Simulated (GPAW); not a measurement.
# A Nb chain with a C atom bridging one bond: transmission at several levels, part 2 of 2

Aim: T(E), conductance and thermopower of a Nb chain with a C atom bridging one bond, and what cheaper settings cost in accuracy.

GPAW 26.7.0; GPAW LCAO, PAW setups; Landauer transmission from Green's functions with principal layers (ASE), zero bias.

So far, transmission at the Fermi level (one spin): step 2 (double-zeta polarised basis, PBE, GPAW) 4.46; step 3 (basis szp(dzp), PBE, GPAW) 4.49; step 4 (basis sz(dzp), PBE, GPAW) 4.47; step 5 (LDA) 4.51.

## (8) Mixing 0.02

Mixing changes the road to self-consistency, not its end. The mixing history changes the road to self-consistency, not its end.

This step: GPAW LCAO, PAW setups; Landauer transmission from Green's functions with principal layers (ASE), zero bias (GPAW 26.7.0).

The input, run.py:

```python
import json
import numpy as np
from ase import Atoms
from ase.transport.calculators import TransportCalculator
from gpaw import GPAW, FermiDirac
from gpaw.lcao.tools import get_lcao_hamiltonian
from scipy.linalg import eigh

# The junction with lead layers at both ends, along the third cell vector
device = Atoms(
    ['Nb', 'Nb', 'Nb', 'Nb', 'Nb', 'Nb', 'Nb', 'C', 'Nb', 'Nb', 'Nb', 'Nb', 'Nb', 'Nb', 'Nb'],
    positions=[
        [4.50000, 4.50000, 1.17500],
        [4.50000, 4.50000, 3.52500],
        [4.50000, 4.50000, 5.87500],
        [4.50000, 4.50000, 8.22500],
        [4.50000, 4.50000, 10.57500],
        [4.50000, 4.50000, 12.92500],
        [4.50000, 4.50000, 15.27500],
        [5.66857, 4.50000, 16.55000],
        [4.50000, 4.50000, 17.82500],
        [4.50000, 4.50000, 20.17500],
        [4.50000, 4.50000, 22.52500],
        [4.50000, 4.50000, 24.87500],
        [4.50000, 4.50000, 27.22500],
        [4.50000, 4.50000, 29.57500],
        [4.50000, 4.50000, 31.92500]],
    cell=[[9.0, 0.0, 0.0], [0.0, 9.0, 0.0], [0.0, 0.0, 33.1]],
    pbc=True)

# One principal layer of the lead: the first 5 atoms of the device
lead = Atoms(
    ['Nb', 'Nb', 'Nb', 'Nb', 'Nb'],
    positions=[
        [4.50000, 4.50000, 1.17500],
        [4.50000, 4.50000, 3.52500],
        [4.50000, 4.50000, 5.87500],
        [4.50000, 4.50000, 8.22500],
        [4.50000, 4.50000, 10.57500]],
    cell=[[9.0, 0.0, 0.0], [0.0, 9.0, 0.0], [0.0, 0.0, 11.75]],
    pbc=True)

settings = dict(mode='lcao', basis='dzp', xc='PBE', h=0.2,
                occupations=FermiDirac(0.1), maxiter=250,
                mixer=dict(beta=0.02, nmaxold=12, weight=100.0),
                convergence=dict(density=0.0001))
energies = np.arange(-2, 2 + 1e-9, 0.05)
eta = 0.0001
n1, n2 = 1, 1
# k and -k transmit alike, so half of the mesh across the current serves
mesh = [(i, j) for i in range(n1) for j in range(n2) if (i, j) <= (-i % n1, -j % n2)]
weights = np.array([1 if (i, j) == (-i % n1, -j % n2) else 2 for i, j in mesh]) / (n1 * n2)

# [... helper functions left out ...]
fermi_lead = ground_state(lead, (1, 1, 10), 'lead.txt')
fermi_device = ground_state(device, (1, 1, 3), 'device.txt')
# [... loop over the mesh left out, but for ...]
        # Shift the lead onto the potential of the device's first layer
        shift = ((H[:, 0, 0] - H0[:, 0, 0]) / S0[0, 0]).real.mean()
# [...]
kT = 8.617333e-5 * 300
bias = [0.1, 0.2, 0.5, 1.0, 1.5, 2.0]
# [... integrals and printing left out ...]
```

Launch:

```console
> OMP_NUM_THREADS=1 OPENBLAS_NUM_THREADS=1 python run.py
```

Log:

```text
basis functions: device 419, principal layer 145
Fermi level: lead -2.3980 eV, device -2.3984 eV; lead shifted by 0.0074 eV
largest coupling past the next layer 3.08e-07 eV, largest misfit of the first layer 0.024 eV
  E-E_F (eV)   T (one spin)  [channel counts left out]
    -2.000    1.2341e+00
    -1.950    1.2404e+00
    -1.900    1.2448e+00
    -1.850    1.2473e+00
    -1.800    1.2484e+00
    -1.750    1.2480e+00
    -1.700    1.2464e+00
    -1.650    1.2435e+00
    -1.600    1.2391e+00
    -1.550    1.2333e+00
    -1.500    1.2265e+00
    -1.450    2.2787e+00
    -1.400    1.4924e+00
    -1.350    1.5649e+00
    -1.300    1.6185e+00
    -1.250    1.6599e+00
[...]
1.650    3.1127e+00
     1.700    2.1681e+00
     1.750    2.1111e+00
     1.800    1.9755e+00
     1.850    1.7985e+00
     1.900    1.7184e+00
     1.950    1.6909e+00
     2.000    1.6608e+00
conductance at 300 K: 4.4527 G0 a cell; thermopower -2.172 uV/K
current from the zero-bias T(E) at 0.1 V: 34.483 uA
current from the zero-bias T(E) at 0.2 V: 68.863 uA
current from the zero-bias T(E) at 0.5 V: 170.03 uA
current from the zero-bias T(E) at 1.0 V: 322.67 uA
current from the zero-bias T(E) at 1.5 V: 461.72 uA
current from the zero-bias T(E) at 2.0 V: 595.93 uA
```

Wall time 3.3 min (1 thread of Arm Neoverse V1, shared host); peak memory 1.5 GiB.

This step gave:

- conductance: 4.453 G₀
- thermopower: -2.172 μV/K
- largest coupling past the next principal layer: 3.08e-7 eV
- largest misfit of the first principal layer: 0.02367 eV
- shift that aligns the lead: 0.007442 eV
- transmission at the Fermi level (one spin): 4.459

One spin. Transmission, zone mean against energy, zero at the Fermi level:

```csv
energy (eV),"transmission, zone mean"
-2.000,1.23
-1.800,1.25
-1.600,1.24
-1.450,2.28
-1.400,1.49
-1.200,1.69
-1.000,1.83
-0.800,2.00
-0.600,2.28
-0.400,2.83
-0.200,4.06
0.000,4.46
0.200,4.63
0.400,4.75
0.600,4.91
0.800,5.00
0.900,5.01
1.000,4.99
1.200,4.82
1.400,4.40
1.600,3.53
1.800,1.98
2.000,1.66
```

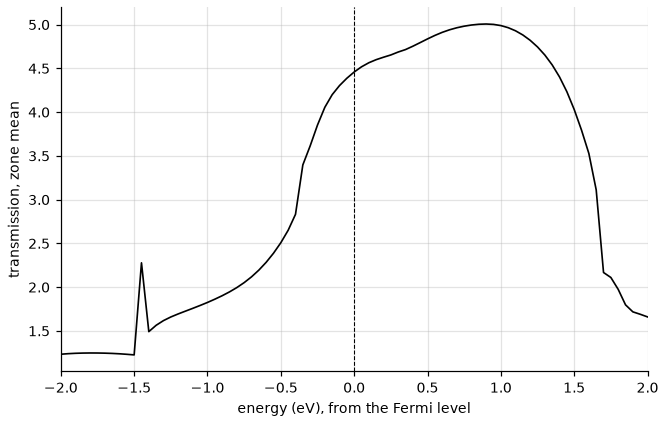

Transmission, zone mean, plotted against energy.

Not self-consistent under bias; the bias window is split evenly. Current through one cell, from the zero-bias transmission against bias:

| bias (V) | current through one cell, from the zero-bias transmission (mA) |
| --- | --- |
| 0.100 | 0.0345 |
| 0.200 | 0.0689 |
| 0.500 | 0.170 |
| 1.000 | 0.323 |
| 1.500 | 0.462 |
| 2.000 | 0.596 |

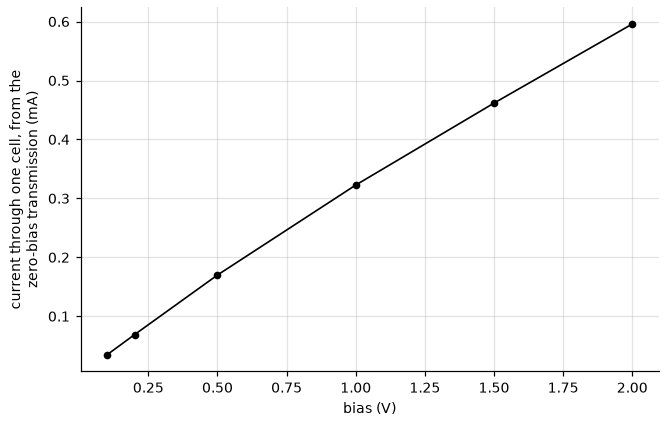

Current through one cell, from the zero-bias transmission, plotted against bias.

Table of transmission of the three most open eigenchannels by energy, zero at the Fermi level:

```
energy (eV)  channel 1  channel 2  channel 3
    -2.0000      0.993      0.143     0.0984
    -1.7500      0.999      0.132      0.117
    -1.5000      0.996      0.138     0.0922
    -1.2500      0.996      0.463      0.166
    -1.0000      0.995      0.564      0.266
    -0.7500      0.993      0.621      0.357
    -0.5000      0.991      0.656      0.470
    -0.2500      0.987      0.882      0.806
     0.0000      0.988      0.937      0.889
     0.2500      0.991      0.946      0.921
     0.5000      0.994      0.978      0.956
     0.7500      0.998      0.995      0.959
     1.0000      0.998      0.969      0.933
     1.2500      0.987      0.949      0.871
     1.5000      0.959      0.861      0.815
     1.7500      0.933      0.817      0.301
     2.0000      0.878      0.782     5.9e-4
```

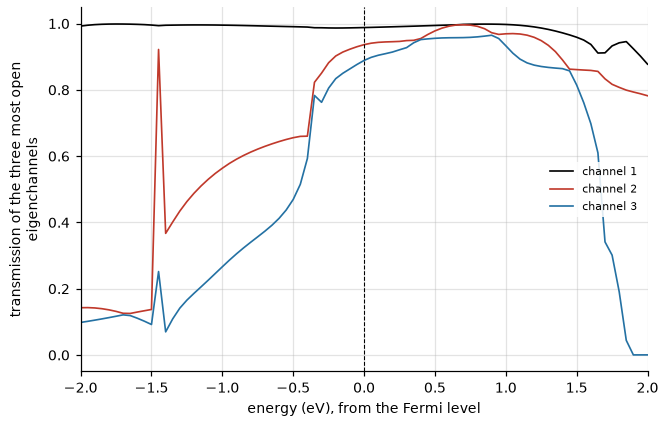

Transmission of the three most open eigenchannels against energy.

The conductance equals that of the dzp run to 0.2 %.

## (9) Another change of settings

A last run, with other settings again.

run.py, as its differences from that of step 8:

```diff
@@ -43,4 +43,4 @@
 settings = dict(mode='lcao', basis='dzp', xc='PBE', h=0.2,
-                occupations=FermiDirac(0.1), maxiter=250,
-                mixer=dict(beta=0.02, nmaxold=12, weight=100.0),
+                occupations=FermiDirac(0.1), maxiter=100,
+                mixer=dict(beta=0.1, nmaxold=8, weight=100.0),
                 convergence=dict(density=0.0001))
@@ -54,3 +54,3 @@
 # [... helper functions left out ...]
-fermi_lead = ground_state(lead, (1, 1, 10), 'lead.txt')
+fermi_lead = ground_state(lead, (1, 1, 1), 'lead.txt')
 fermi_device = ground_state(device, (1, 1, 3), 'device.txt')
```

Log:

```text
basis functions: device 419, principal layer 145
Fermi level: lead -2.3989 eV, device -2.3983 eV; lead shifted by 0.2675 eV
largest coupling past the next layer 3.26e-07 eV, largest misfit of the first layer 0.201 eV
  E-E_F (eV)   T (one spin)  [channel counts left out]
    -2.000    1.2363e+00
    -1.950    1.2426e+00
    -1.900    1.2464e+00
    -1.850    1.2481e+00
    -1.800    1.2481e+00
    -1.750    1.2466e+00
    -1.700    1.2439e+00
    -1.650    1.2401e+00
    -1.600    1.2352e+00
    -1.550    1.2293e+00
    -1.500    1.2223e+00
    -1.450    1.2162e+00
    -1.400    1.7498e+00
    -1.350    1.1866e+00
    -1.300    1.4051e+00
    -1.250    1.5214e+00
[...]
1.650    3.0348e+00
     1.700    2.1727e+00
     1.750    2.2222e+00
     1.800    1.9374e+00
     1.850    1.7075e+00
     1.900    1.6514e+00
     1.950    1.6105e+00
     2.000    1.5754e+00
conductance at 300 K: 4.3407 G0 a cell; thermopower -2.746 uV/K
current from the zero-bias T(E) at 0.1 V: 33.68 uA
current from the zero-bias T(E) at 0.2 V: 67.597 uA
current from the zero-bias T(E) at 0.5 V: 166.58 uA
current from the zero-bias T(E) at 1.0 V: 314.3 uA
current from the zero-bias T(E) at 1.5 V: 453.43 uA
current from the zero-bias T(E) at 2.0 V: 586.15 uA
```

Elapsed: 3.6 min, on 1 thread; peak memory 1.4 GiB.

The run finished. A setting was moved off its sound value on purpose, so it serves as a test and not as the result.

The fault put into the input: one k-point along the lead (lead_nz = 1).

The two runs compared:

```
                                           quantity  this run  sound run  difference
                                   conductance (G₀)    4.3407     4.4564      -0.116
                                 thermopower (μV/K)   -2.7457    -2.1485      -0.597
largest coupling past the next principal layer (eV)  3.263e-7   3.078e-7      1.8e-8
   largest misfit of the first principal layer (eV)   0.20063   0.023846       0.177
                    shift that aligns the lead (eV)   0.26753  0.0085888       0.259
         transmission at the Fermi level (one spin)    4.3190     4.4624      -0.143
```

One result that differs is the largest misfit of the first principal layer, 0.201 eV against 0.0238 eV.

## (10) Outcome

- conductance: 4.46 G₀
- transmission at the Fermi level, mean of the spins: 4.46
- thermopower: -2.15 μV/K

In words: In the dzp basis the junction conducts 4.46 G₀ at 300 K, with T = 4.46 a spin at the Fermi level; the sz basis reaches that conductance within 10 %. At the Fermi level the three most open eigenchannels pass 0.99, 0.94 and 0.89. Measured against the first run (dzp), the nearest curve is that of dzp-LDA (r.m.s. 0.15) and the farthest that of sz (0.37). Over the compared runs wall time goes from 104 s (sz) to 233 s (dzp), on a shared host. The geometry was built from estimated bond lengths and not relaxed, so the numbers describe this model structure. The run had no spin polarisation, so a magnetic state, which chains and small molecules with open shells often have, wasn't tested. An evenly spaced straight chain is an idealisation: free chains tend to dimerise, zigzag or, where a band edge lies near the Fermi level, turn magnetic. The currents use the zero-bias T(E) throughout, which holds only while the bias is small against the distance to the nearest feature. The energy step is wider than the thermal energy, so the conductance and thermopower rest on interpolation of T(E).

[Logs are printed without paths, hosts, clocks, repeated set-up lines and the standing remarks that a program may print on its own settings, such as how far it seeks lower states.]

[Hosts, paths, dates, database ids (printed as entryN), source tags and the programs' standing remarks are cut or masked in the printed files.]
